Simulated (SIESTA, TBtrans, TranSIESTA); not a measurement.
# Green-function transport: Cr chain with an N atom bridging one bond

Aim: the current through Cr chain with an N atom bridging one bond as the bias grows, with the potential solved under bias. The current runs along the third cell vector; the first and last atoms are layers of the leads.

Main program and level: SIESTA 5.4.2, TranSIESTA 5.4.2 and TBtrans 5.4.2; LDA, numerical atomic orbitals (DZP), PseudoDojo norm-conserving files converted to PSML; Green functions with half-infinite leads, in the first sound run; inputs show where later runs differ.

## Step 1: The starting structure

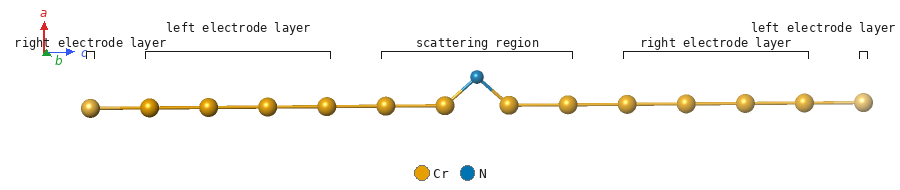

Start, viewed from the side, with the c axis across the page; chromium orange, nitrogen blue. Some periodic images of atoms are drawn too.

The cell holds 13 atoms: 12 Cr and 1 N. Its edges and angles: a = 9.000 Å, b = 9.000 Å, c = 29.000 Å, α = 90.0°, β = 90.0°, γ = 90.0°. Regions: left electrode layer, 4 atoms (4 Cr); scattering region, 5 atoms (4 Cr and 1 N); right electrode layer, 4 atoms (4 Cr). Vacuum lies along a and b. The structure's axis is c.

As a file:

```xyz
13
Lattice="9.0000 0.0000 0.0000 0.0000 9.0000 0.0000 0.0000 0.0000 29.0000" Properties=species:S:1:pos:R:3
Cr    4.5000    4.5000    1.2000
Cr    4.5000    4.5000    3.6000
Cr    4.5000    4.5000    6.0000
Cr    4.5000    4.5000    8.4000
Cr    4.5000    4.5000   10.8000
Cr    4.5000    4.5000   13.2000
N     5.6502    4.5000   14.5000
Cr    4.5000    4.5000   15.8000
Cr    4.5000    4.5000   18.2000
Cr    4.5000    4.5000   20.6000
Cr    4.5000    4.5000   23.0000
Cr    4.5000    4.5000   25.4000
Cr    4.5000    4.5000   27.8000
```

## Step 2: One principal layer of the lead

The half-infinite leads enter through self-energies, which come from the Hamiltonian of one bulk principal layer. This run also gives the lead's Fermi level, to which the junction is matched.

Contents of ELEC.fdf:

```
SystemLabel ELEC
NumberOfAtoms 4
NumberOfSpecies 2
%block ChemicalSpeciesLabel
  1 24 Cr
  2 7 N
%endblock ChemicalSpeciesLabel
LatticeConstant 1.0 Ang
%block LatticeVectors
  9.000000 0.000000 0.000000
  0.000000 9.000000 0.000000
  0.000000 0.000000 9.600000
%endblock LatticeVectors
AtomicCoordinatesFormat Ang
%block AtomicCoordinatesAndAtomicSpecies
  4.500000 4.500000 1.200000 1
  4.500000 4.500000 3.600000 1
  4.500000 4.500000 6.000000 1
  4.500000 4.500000 8.400000 1
%endblock AtomicCoordinatesAndAtomicSpecies
%block DM.InitSpin
  1 4.00
  2 4.00
  3 4.00
  4 4.00
%endblock DM.InitSpin
XC.Functional LDA
XC.Authors PW92
PAO.BasisSize DZP
PAO.EnergyShift 0.01 Ry
PAO.SplitNorm 0.15
Mesh.Cutoff 300 Ry
ElectronicTemperature 300 K
Spin polarized
MaxSCFIterations 200
SCF.MustConverge true
SCF.DM.Tolerance 0.0001
SCF.H.Tolerance 0.001 eV
SCF.Mixer.Method Pulay
SCF.Mixer.Weight 0.05
SCF.Mixer.History 10
WriteMullikenPop 1
%block kgrid.MonkhorstPack
  1 0 0 0.0
  0 1 0 0.0
  0 0 32 0.0
%endblock kgrid.MonkhorstPack
Diag.ParallelOverK true
TS.HS.Save true
TS.DE.Save true
```

The run is started by

```console
$ OMP_NUM_THREADS=1 mpirun -n 4 siesta ELEC.fdf > main.lead.out
```

Output:

```text
[set-up: chosen lines alone; mixer, timer, moment and ruler lines and repeats of a warning are left out throughout]
                           *  WELCOME TO SIESTA  *
reinit: Reading from file ELEC.fdf
reinit: System Label: ELEC
Semicore shell(s) with  8 electrons included in the valence for Cr
%block PAO.Basis                 # Define Basis set
# WARNING: This information might be incomplete!
Cr                    5                    # Species label, number of l-shells
 n=3   0   1                         # n, l, Nzeta
   2.614
   1.000
 n=4   0   2                         # n, l, Nzeta
   7.430      5.518
   1.000      1.000
 n=3   1   1                         # n, l, Nzeta
   2.925
   1.000
 n=4   1   1                         # n, l, Nzeta
   7.430
   1.000
 n=3   2   2                         # n, l, Nzeta
   5.180      3.350
   1.000      1.000
N                     2                    # Species label, number of l-shells
 n=2   0   2                         # n, l, Nzeta
   3.968      2.641
   1.000      1.000
 n=2   1   2 P   1                   # n, l, Nzeta, Polarization, NzetaPol
   4.762      3.163
   1.000      1.000
%endblock PAO.Basis
siesta: System type = chain
initatomlists: Number of atoms, orbitals, and projectors:      4    76    72
redata: Spin configuration                          = collinear
redata: Mesh Cutoff                                 =   300.0000 Ry
redata: Max. number of SCF Iter                     =      200
Total number of electrons:    56.000000
siesta: k-grid: Number of k-points = 17
Attempting to read DM from file... Failed...
InitMesh: MESH = 96 x 96 x 108 = 995328
InitMesh: Mesh cutoff (required, used) =   300.000   314.456 Ry
[...]
iscf     Eharris(eV)        E_KS(eV)     FreeEng(eV)     dDmax    Ef(eV) dHmax(eV)
   scf:    1    -9380.844466    -9568.244132    -9568.274717  0.614828 -0.129407 35.069289
   scf:    2    -9667.952544    -9623.387464    -9623.421720  0.299342 -1.053466 21.641306
   scf:    3    -9671.427268    -9654.785066    -9654.814227  0.290718 -2.724537  5.850934
   scf:    4    -9657.501301    -9657.263593    -9657.289032  0.151435 -3.598390  1.495844
   scf:    5    -9657.198229    -9657.245225    -9657.264046  0.021509 -3.675012  2.204554
   scf:    6    -9657.527882    -9657.384580    -9657.392566  0.035332 -3.494650  1.840362
   scf:    7    -9657.485795    -9657.515731    -9657.522255  0.044980 -3.174849  0.437486
   scf:    8    -9657.508938    -9657.512470    -9657.518973  0.003252 -3.172591  0.500757
   scf:    9    -9657.532690    -9657.527549    -9657.534066  0.014273 -3.293501  0.010564
   scf:   10    -9657.525115    -9657.526664    -9657.533094  0.003264 -3.281341  0.126095
   scf:   11    -9657.527940    -9657.527631    -9657.534133  0.004008 -3.294380  0.003524
   scf:   12    -9657.527632    -9657.527634    -9657.534126  0.000611 -3.292697  0.016119
   scf:   13    -9657.527638    -9657.527637    -9657.534137  0.000303 -3.292619  0.008099
   scf:   14    -9657.527618    -9657.527630    -9657.534140  0.000252 -3.294209  0.002518
mix: Pulay -- inversion failed, > SVD [rank/size] 6 / 9
   scf:   15    -9657.527636    -9657.527633    -9657.534141  0.000087 -3.293944  0.000091
SCF Convergence by DM+H criterion
max |DM_out - DM_in|         :     0.0000870723
max |H_out - H_in|      (eV) :     0.0000913721
SCF cycle converged after 15 iterations
[...]
siesta: E_KS(eV) =            -9657.5276
[...]
Max    0.000000    constrained
[...]
siesta: Final energy (eV):
siesta:  Band Struct. =   -1777.835812
siesta:       Kinetic =    4302.637289
siesta:       Hartree =    7501.633097
siesta:         Edftu =       0.000000
siesta:       Eso     =       0.000000
siesta:    Ext. field =       0.000000
siesta:         Exch. =   -1312.576671
siesta:         Corr. =    -114.657183
siesta:     Bulk bias =       0.000000
siesta:   Exch.-corr. =   -1427.233854
siesta:  Ion-electron =  -19618.053136
siesta:       Ion-ion =    -416.511030
siesta:       Ekinion =       0.000000
siesta: D3 dispersion =       0.000000
siesta:         Total =   -9657.527633
siesta:         Fermi =      -3.293944
[...]
WARNING: BASIS_ENTHALPY and BASIS_HARRIS_ENTHALPY files are deprecated. They will be removed in future releases.
[...]
Mulliken Atomic Populations:
Atom #   charge [q] valence [e]      Sz [e]  Species
     1     0.000000   14.000000    5.016506  Cr
     2    -0.000000   14.000000    5.016506  Cr
     3     0.000000   14.000000    5.016506  Cr
     4    -0.000000   14.000000    5.016506  Cr
-------------------------------------------
 Total     0.000000               20.066024
[...]
Job completed
Job completed
```

Run time: 5.2 s. Hardware: 4 MPI ranks of Arm Neoverse V1, shared host; peak memory 0.8 GiB.

Numbers from this step:

* free energy: -9657.5341 eV
* Fermi energy: -3.294 eV
* orbitals: 76
* largest coupling past the next principal layer: 0 eV

SIESTA lists orbital radii in bohr. The longest on the lead's atoms, 7.43 bohr, is 3.93 Å, so two such orbitals overlap up to 7.86 Å; the nearest atoms of layers two apart are 12.00 Å apart. The projectors of the pseudopotentials let the Hamiltonian reach a little farther than the overlap.

The open system couples each principal layer to its neighbours alone. The stored Hamiltonian has no element past the next layer.

(Continued in part 2 of 5.)

[Logs are printed without paths, hosts, clocks, repeated set-up lines and the standing remarks that a program may print on its own settings, such as how far it seeks lower states.]

[Hosts, paths, dates, database ids (printed as entryN), source tags and the programs' standing remarks are cut or masked in the printed files.]

[The hand estimate by Mott's formula is printed only where it lies within 25 % of the full integral.]
